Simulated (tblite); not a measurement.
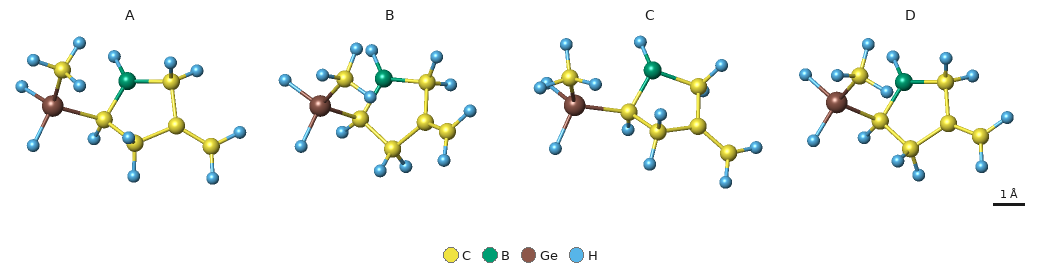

4 geometries from one relaxation of C$_{6}$H$_{13}$BGe, in shuffled order. A ball-and-stick model, seen from a free direction.

The calculation used tblite 0.8.0, GFN2-xTB geometry optimisation, gas phase. 

Question: Order the frames from highest to lowest energy.

Answer: C, A, D, B. They are steps 0, 95, 193, 245, at +87.7 kJ/mol, +9.75 kJ/mol, +5.77 kJ/mol relative to the last. After 245 geometry steps the energy has fallen by 87.7 kJ/mol. The largest move after the best rigid fit is that of an H atom, 2.71 Å. By element the largest moves are H 2.71 Å, C 1.66 Å, B 0.80 Å, Ge 0.22 Å. Among the contacts that change: C–Ge 1.900 → 2.012 Å, Ge–H 1.568 → 1.513 Å, B–C 1.599 → 1.551 Å, C–C 1.491 → 1.536 Å. Among the angles between lasting bonds that change: B–C–H 106.5° → 117.5°, B–C–Ge 114.6° → 106.5°, Ge–C–C 115.3° → 108.8°. Among other motions, torsion angles change about C–C by about 85°, C–C by about 70°, C–C by about 35°.

Timing: the GFN2-xTB geometry optimisation behind this (21 atoms in its input) took 3.5 s on one thread of Arm Neoverse N1, with a peak memory of 0.18 GiB. The host was shared with other jobs.
